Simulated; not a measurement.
# Single-point calculation of Au₃Cl₂

Au₃Cl₂ (P-3m1, 5 atoms in the cell), computed with DFT PBE, scalar-relativistic, plane waves, PAW, spin-polarised.

The structure was built on a prototype by a generator; it need not be a known phase. It belongs to a series of runs on one base structure; here: A-type sesquioxide type (P-3m1, No. 164). Figures and captions count atoms from 1; the log counts them from 0 in places.

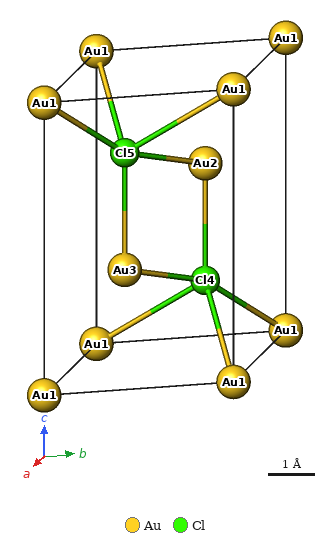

*The input geometry (ball-and-stick view of the cell of the calculation, seen slightly off an axis; atoms are numbered from 1 in the order of the input).*

Near neighbours in the crystal (not all of them lie inside the picture): Au has 6 Cl at 2.95 Å; Au has 4 Cl at 2.57 to 2.66 Å; Cl has 7 Au at 2.57 to 2.95 Å.

The input
```yaml
crystal:
  lattice:
    - [4.2668175177, 0.0, 0.0]
    - [-2.1334087589, 3.6951723636, 0.0]
    - [0.0, 0.0, 6.6384749704]
  atoms:
    - { symbol: Au, position: [0.0, 0.0, 0.0], spin: 1.0 }
    - { symbol: Au, position: [0.3333333333, 0.6666666667, 0.645], spin: 1.0 }
    - { symbol: Au, position: [0.6666666667, 0.3333333333, 0.355], spin: 1.0 }
    - { symbol: Cl, position: [0.3333333333, 0.6666666667, 0.245] }
    - { symbol: Cl, position: [0.6666666667, 0.3333333333, 0.755] }
basis:
  ecutwfc: 420
kpoints:
  mp_grid: { grid: [6, 6, 4] }
hamiltonian:
  xc: pbe
scf:
  occupations: { method: gaussian, width: 0.1 }
  lower_state_search: "off"
output:
  forces: true
  stress: true
  eigenvalues: true
  populations: true
magnetization:
  spin_polarized: true
```

Command:
```bash
dft run input.yaml --threads 1 --pin off --max-ram 2560MiB --backend cpu --events-out ev --progress --plain --runs-dir out
```

Log
```
Engine: dft, aarch64-unknown-linux-gnu
Pseudopotentials: kind: paw
Pseudopotential: Au, paw, valence charge 19, recommended cutoff 420 eV (normal), Au.paw
Pseudopotential: Cl, paw, valence charge 7, recommended cutoff 420 eV (normal), Cl.paw
Functional definition: PBE
  parameter kappa = 0.804
  parameter beta = 0.06672455060314922
  exchange = pbe_x(kappa = kappa, mu = beta*pi^2/3)
  correlation = pbe_c(beta = beta)
Crystal: 5 atoms, lattice volume = 104.666 Å³
Basis set: ecut = 420 eV, 2021 PW (Γ), exchange–correlation on 60×60×90 points (8 copies of the dense FFT grid, shifted against one another)
Bands: 45, of which v1, the nominal top of the filled ones, is band 36 counted from 1 (35 counted from 0)
Symmetry: 12 space group operations
Space group: P-3m1 (ITA 164), of the structure as read, at distance tolerance 4.7e-5 Å
Magnetic group: BNS 164.85 (UNI 1315), of the structure as read, at distance tolerance 4.7e-5 Å
k-points: 24 of 144
Non-local potential: Au, projectors of the file, l = 0: 3, l = 1: 2, l = 2: 2, l = 3: 1
Non-local potential: Cl, projectors of the file, l = 0: 2, l = 1: 2, l = 2: 2
PAW form: soft (Blöchl's): semilocal exchange-correlation on the pseudo side does not see the compensation charge
PAW one-centre angular grid: Au, 590 points (default); XC on 64 Gauss nodes
PAW one-centre angular grid: Cl, 110 points (default); XC on 64 Gauss nodes
Initial density: superposition of atomic densities (chi_scale 0.1, normalization cell)
Starting moments: Σ|m| = 3 μB on 3 of 5 sites
Initial wavefunctions: pseudopotential atomic-orbital guess
Functional: x = pbe(κ = 0.804, μ = 0.2195149727645171), c = pbe(β = 0.06672455060314922)
iter 1 solved again at ethr=2.06e-3 eV; its pass at ethr=3.10e-3 eV (dr2=1.46e0 eV) is discarded
SCF iter   1: F=—  HF=-41604.089723 eV  |F-HF|=—  |Δ(HF+E_count)|=         —  Δρ=5.13e-2 (↑5.13e-2 ↓3.04e-2)  dr2=1.48e0  dr2_m=1.51e0  M=0.209 μB ∫|m|=0.257 μB  β_m=0.30  ethr=2.06e-3  ⟨swp⟩=1.2  Hψ=10985  notcnv=0
preconditioner: auto → Kerker (q_TF=auto, 2.557 Å⁻¹)  [metal: Δε(μ)=0.024 eV  Ē_g=9.851 eV  σ=0.100 eV  W_gap=0.13  n_scr=34 (ndim 8)  ℏωp=24.9 eV  f_vac=0.035  D(μ)=1.90/eV (n_scr^D=8)]
spin=Collinear: Kerker preconditioning applied to the charge; magnetization (m = ρ↑ − ρ↓) channel mixes plain (no charge-response kernel on spin).
SCF iter   2: F=—  HF=-41604.048174 eV  |F-HF|=—  |Δ(HF+E_count)|=   4.15e-2  Δρ=3.54e-2 (↑3.54e-2 ↓2.37e-2)  dr2=5.98e-1  dr2_m=7.97e-1  M=0.140 μB ∫|m|=0.182 μB  β_m=0.30  ethr=2.06e-3  ⟨swp⟩=1.5  Hψ=2365  notcnv=0
SCF iter   3: F=—  HF=-41604.000232 eV  |F-HF|=—  |Δ(HF+E_count)|=   4.79e-2  Δρ=2.23e-2 (↑2.02e-2 ↓2.23e-2)  dr2=3.49e-2  dr2_m=4.22e-1  M=0.088 μB ∫|m|=0.122 μB  β_m=0.30  ethr=8.42e-4  ⟨swp⟩=2.1  Hψ=3507  notcnv=0  defer=124
SCF iter   4: F=—  HF=-41604.049141 eV  |F-HF|=—  |Δ(HF+E_count)|=   4.89e-2  Δρ=1.53e-2 (↑1.53e-2 ↓1.49e-2)  dr2=2.96e-3  dr2_m=2.19e-1  M=0.064 μB ∫|m|=0.091 μB  β_m=0.30  ethr=4.92e-5  ⟨swp⟩=2.5  Hψ=3582  notcnv=0  defer=124
SCF iter   5: F=—  HF=-41604.075956 eV  |F-HF|=—  |Δ(HF+E_count)|=   2.68e-2  Δρ=1.10e-2 (↑1.10e-2 ↓1.08e-2)  dr2=1.30e-3  dr2_m=1.14e-1  M=0.047 μB ∫|m|=0.067 μB  β_m=0.30  ethr=4.16e-6  ⟨swp⟩=1.5  Hψ=2415  notcnv=0  defer=124
SCF iter   6: F=—  HF=-41604.089904 eV  |F-HF|=—  |Δ(HF+E_count)|=   1.39e-2  Δρ=7.88e-3 (↑7.82e-3 ↓7.88e-3)  dr2=2.65e-4  dr2_m=5.91e-2  M=0.034 μB ∫|m|=0.050 μB  β_m=0.30  ethr=1.83e-6  ⟨swp⟩=2.3  Hψ=3546  notcnv=0  defer=124
SCF iter   7: F=—  HF=-41604.097186 eV  |F-HF|=—  |Δ(HF+E_count)|=   7.28e-3  Δρ=5.67e-3 (↑5.67e-3 ↓5.66e-3)  dr2=1.22e-4  dr2_m=3.08e-2  M=0.025 μB ∫|m|=0.037 μB  β_m=0.30  ethr=3.73e-7  ⟨swp⟩=2.0  Hψ=2940  notcnv=0  defer=124
Mixer restart at iter 7: flushing history
spin-set hold released at iteration 7 (site moments contracting): the magnetisation degrees of freedom join the quasi-Newton model from the next iteration; the mixer history was flushed
SCF iter   8: F=—  HF=-41604.100962 eV  |F-HF|=—  |Δ(HF+E_count)|=   3.78e-3  Δρ=4.10e-3 (↑4.10e-3 ↓4.08e-3)  dr2=9.03e-5  dr2_m=1.60e-2  M=0.018 μB ∫|m|=0.028 μB  β_m=0.65  ethr=1.71e-7  ⟨swp⟩=2.0  Hψ=2963  notcnv=0  defer=124
SCF iter   9: F=—  HF=-41604.105103 eV  |F-HF|=—  |Δ(HF+E_count)|=   4.14e-3  Δρ=5.14e-5 (↑4.52e-5 ↓5.14e-5)  dr2=2.13e-5  dr2_m=1.22e-6  M=-0.000 μB ∫|m|=0.002 μB  β_m=0.82  ethr=1.27e-7  ⟨swp⟩=2.5  Hψ=3921  notcnv=0  defer=124
SCF iter  10: F=—  HF=-41604.105128 eV  |F-HF|=—  |Δ(HF+E_count)|=   2.57e-5  Δρ=2.70e-5 (↑2.39e-5 ↓2.70e-5)  dr2=1.07e-5  dr2_m=1.42e-7  M=-0.000 μB ∫|m|=0.001 μB  β_m=0.91  ethr=3.00e-8  ⟨swp⟩=1.1  Hψ=2073  notcnv=0  defer=124
SCF iter  11: F=—  HF=-41604.105129 eV  |F-HF|=—  |Δ(HF+E_count)|=   5.52e-8  Δρ=9.94e-6 (↑8.29e-6 ↓9.94e-6)  dr2=5.88e-7  dr2_m=4.77e-8  M=0.000 μB ∫|m|=0.000 μB  β_m=0.96  ethr=1.51e-8  ⟨swp⟩=2.1  Hψ=3067  notcnv=0  defer=124
iter 12 did not close the SCF: its close was put off for a magnetic moment that had not settled (scf_convergence_deferred on its scf_iter line)
SCF iter  12: F=-41604.105129 eV  HF=-41604.105129 eV  |F-HF|=1.26e-8  |Δ(HF+E_count)|=   1.27e-7  Δρ=4.28e-6 (↑4.28e-6 ↓3.16e-6)  dr2=6.79e-8  dr2_m=4.25e-9  M=0.000 μB ∫|m|=0.000 μB  β_m=0.94  ethr=1.41e-10  ⟨swp⟩=7.8  Hψ=8720  notcnv=0
iter 13 did not close the SCF: its close was put off for a magnetic moment that had not settled (scf_convergence_deferred on its scf_iter line)
SCF iter  13: F=-41604.105129 eV  HF=-41604.105129 eV  |F-HF|=1.27e-8  |Δ(HF+E_count)|=   2.30e-8  Δρ=1.47e-6 (↑1.34e-6 ↓1.47e-6)  dr2=1.48e-8  dr2_m=3.35e-10  M=-0.000 μB ∫|m|=0.000 μB  β_m=0.97  ethr=9.57e-11  ⟨swp⟩=1.9  Hψ=6502  notcnv=0
SCF iter  14: F=-41604.105129 eV  HF=-41604.105129 eV  |F-HF|=2.32e-9  |Δ(HF+E_count)|=   1.42e-8  Δρ=6.04e-7 (↑5.78e-7 ↓6.04e-7)  dr2=2.47e-9  dr2_m=6.76e-11  M=-0.000 μB ∫|m|=0.000 μB  ethr=2.09e-11  ⟨swp⟩=1.4  Hψ=5596  notcnv=0
WARN: the starting moments were not kept: the SCF closed with an absolute magnetisation of 1.2e-5 μB, where they sum to 3 μB in size (3 sites). That is at most 0.1 of that sum. Measured as dr2_m measures the in/out step, that magnetisation stands 8.3e-12 eV from none, at or under the dr2_threshold of 1.0e-7 eV: it is no larger than a step whose dr2_m would equal this threshold. The system may hold no moment; this SCF shows only that its start led to no more than that. To try another start: raise the starting moments (crystal.atoms[].spin, magnetization.per_species, magnetization.initial_magnetization, or on a non-collinear deck that types none of these the spinor_matrix: blocks that start its atoms; where the total moment is fixed, keep their sum and leave initial_magnetization as it is; typed ones take the place of any that the run laid by itself, positive ones on a crystal's lanthanoids without a Hubbard term where scf.initial_density.shell_occupations: [] is typed) or, if the notice of its spin-set hold's release reads "site moments contracting" or "site moments show no strong build", lengthen the hold (scf.mixing.spin_hold: { on: { confirm: 4 } }). Each may lead to a state that holds a moment. A second SCF, from the converged charge density, with the starting moments and any scf.initial_density.shell_occupations laid on it anew, would have followed, and was not run: the deck does not ask for one (magnetization.retry_lost_moments is false, the default). To let it run, set magnetization.retry_lost_moments: true and run the deck again, where that key's refused combinations let it; where memory then withholds it, that run's warning says so.
SCF 1 converged in 14 iterations: F = -41604.105129 eV  dr2 = 2.47e-9
  greatest PAW one-centre occupation: 1.000 electrons in one spin orbital (limit 2), on the Au atom at site 2 (counted from 0), in its partial waves of l = 0
```

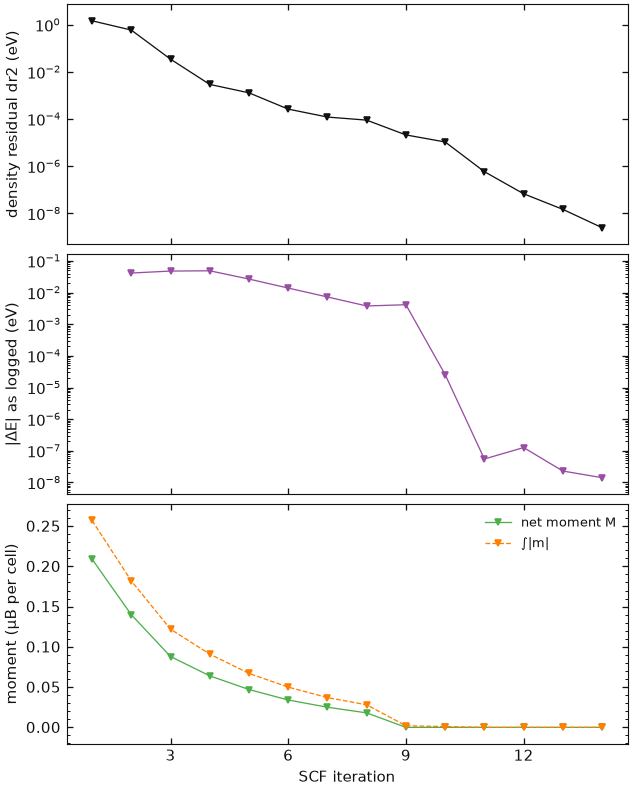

*Convergence of the self-consistent field: density residual dr2, size of the energy change and magnetic moment against the SCF iteration.*

The residual falls at every step. The net moment goes from 0.2 to 0.0 μB per cell, and ∫|m| falls to zero.

```
SCF converged after 14 iterations
Magnetization: -0.0000 μB (35.5000 up, 35.5000 down)
Absolute magnetization: 0.0000 μB (∫|ρ↑−ρ↓|, with the PAW one-centre terms)
Spin contamination: 0.0000 ħ² per cell (⟨S²⟩ above its minimum at these occupations)
Per-site moments (μB) at R_I (Å): [(7.632800023936903e-7, 1.2176675789657563), (9.631111339289372e-7, 1.0598775013834991), (9.63111133974276e-7, 1.0598775013834991), (1.0669707201149534e-6, 1.0598775013834991), (1.0669707201324368e-6, 1.0598775013834991)]
Free energy (F): -41604.105129 eV
Harris-Foulkes:  -41604.105129 eV  (|F-HF|=2.32e-9)
Internal energy: -41604.096879 eV  (E = F + TS)
E sigma→0 (E₀):  -41604.101004 eV
Entropy (-TS):   -0.008250 eV (-1.650 meV/atom)
Fermi energy:    11.794726 eV
--- Per-component energies (eV) ---
  E_band       = -1019.730842
  E_kinetic    = 2142.767762
  E_local      = -7704.296787  (includes V_loc(G=0)·N_el)
  E_nonlocal   = 288.315391
  E_hartree    = 3201.818833
  E_xc         = -894.210137
  E_vxc        = -1064.087009  (∫ρ·V_xc dr)
  E_paw        = -30443.659444  (= ΣΔE_a)
  E_vpaw       = -1086.069790  (= ΣTr[D̂ρ^β])
  E_aug_tail   = 0.004473  (compensation charges beyond the density's cutoff)
  E_ewald      = -8194.836971
  E_smearing   = -0.008250  (= −TS)
  E_closure    = 0.000000  (closes the sum)
  Σ components = -41604.105129   (vs F -41604.105129, Δ=0.00e0)
--- Forces (eV/Å), atoms counted from 1 ---
  atom   1  Au     0.00000000    -0.00000000     0.00000000
  atom   2  Au    -0.00000000    -0.00000000     0.29330705
  atom   3  Au     0.00000000     0.00000000    -0.29330705
  atom   4  Cl    -0.00000000    -0.00000000    -1.02069471
  atom   5  Cl     0.00000000     0.00000000     1.02069471
  max |Σ_I F_I| component: 1.85e-17 eV/Å
--- Stress (GPa, compression-positive) ---
        6.891040       0.000000       0.000000
        0.000000       6.891040       0.000000
        0.000000       0.000000       5.923570
  P = ⅓ Tr σ = 6.5685 GPa (65.685 kbar)
--- Band table (eV; the first three rows and the last of 48) ---
  k-point 0 ↑: bands = ["-92.8119", "-92.8102", "-92.3146", "-44.3410", "-44.3410", "-44.3238", "-44.3238", "-44.3218", "-44.3002", "-43.8339", "-43.8139", "-43.8139", "-5.1945", "-4.8852", "5.0226", "5.4977", "5.4977", "5.5195", "5.5195", "6.0647", "7.5716", "7.5716", "8.4570", "8.8044", "9.0287", "9.0287", "9.0775", "9.0775", "9.1769", "9.1769", "9.3470", "10.4199", "10.4739", "10.4739", "10.9833", "10.9833", "11.7092", "14.5482", "17.4737", "17.4737", "18.3981", "18.3981", "19.0346", "20.2621", "20.9871"]
  k-point 1 ↑: bands = ["-92.8119", "-92.8102", "-92.3146", "-44.3410", "-44.3410", "-44.3238", "-44.3238", "-44.3218", "-44.3001", "-43.8339", "-43.8139", "-43.8139", "-5.1499", "-4.9300", "4.9923", "5.3446", "5.3446", "5.6823", "5.6823", "5.8856", "7.6867", "7.6867", "8.5819", "8.6194", "8.6194", "8.9414", "8.9414", "9.0150", "9.3590", "9.5646", "9.5646", "10.5568", "10.5568", "10.6956", "10.9998", "10.9998", "11.6155", "14.5808", "16.8924", "16.8924", "17.1504", "18.7693", "18.7693", "20.5825", "21.6002"]
  k-point 2 ↑: bands = ["-92.8119", "-92.8102", "-92.3146", "-44.3410", "-44.3410", "-44.3238", "-44.3238", "-44.3218", "-44.3001", "-43.8339", "-43.8139", "-43.8139", "-5.0561", "-5.0240", "4.9696", "5.2793", "5.2793", "5.7247", "5.7577", "5.7577", "7.8587", "7.8587", "8.3495", "8.3495", "8.7658", "8.8179", "8.8179", "8.8653", "9.7496", "9.7496", "9.7587", "10.6220", "10.6220", "11.0316", "11.0316", "11.0706", "11.2986", "14.9927", "15.6845", "16.5082", "16.5082", "18.9110", "18.9110", "20.6669", "21.2384"]
  k-point 23 ↓: bands = ["-92.8110", "-92.8110", "-92.3146", "-44.3442", "-44.3389", "-44.3389", "-44.3218", "-44.3051", "-44.3051", "-43.8338", "-43.8144", "-43.8144", "-4.8450", "-4.8450", "4.9280", "4.9280", "5.2269", "5.9676", "5.9676", "6.0413", "7.6975", "7.9004", "8.1959", "8.1959", "8.2869", "8.8355", "8.8355", "9.0971", "9.0971", "9.2259", "9.6356", "9.6356", "10.1625", "10.3469", "10.3469", "12.8460", "13.8269", "13.8269", "15.8152", "15.8152", "16.5820", "18.9978", "20.0394", "20.3745", "20.3745"]
--- Löwdin populations: 5 sites ---
  site symbol       q [e]    m [muB]
     0     Au     18.7918     0.0000
     1     Au     18.5935    -0.0000
     2     Au     18.5935    -0.0000
     3     Cl      7.3205     0.0000
     4     Cl      7.3205     0.0000
  spilling = 0.005354 (of n_electrons = 71.000000)
```

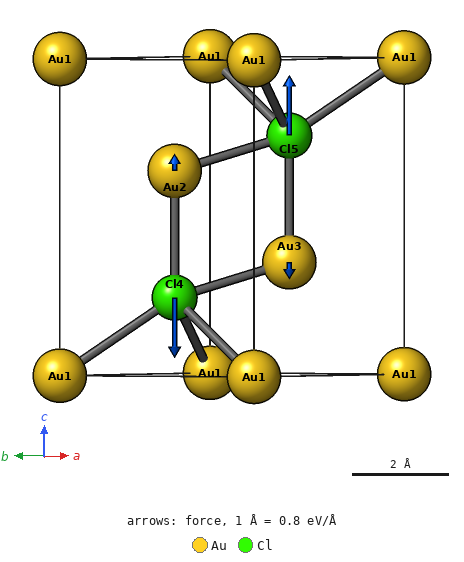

*Forces on the atoms as blue arrows (ball-and-stick view of the cell of the calculation, seen at an oblique angle; atoms are numbered from 1 in the order of the input).*

The largest act on Cl4, Cl5 (1.02 eV/Å). The geometry is not a stationary point of this energy.

Summary

```csv
quantity,value
outcome,converged
space group (tolerance 0.01 Å),P-3m1 (164)
electrons treated,71
free energy,−41604.1051 eV
Fermi energy,11.795 eV
gap on the k-point mesh,none (metallic)
net moment of the cell,0.00 μB
integrated absolute moment,0.00 μB
pressure,6.57 GPa
largest force (length of the vector),1.021 eV/Å
hardware,"1 thread of Arm Neoverse V2, 24 GiB of memory available, shared host"
wall time,19 s
peak memory,0.44 GiB
```

Remarks

Warnings of the run: some starting moments were not kept. Spin–orbit coupling is left out, which matters for Au. The cell is under a pressure of 6.6 GPa at this level, so it is not at its equilibrium volume.
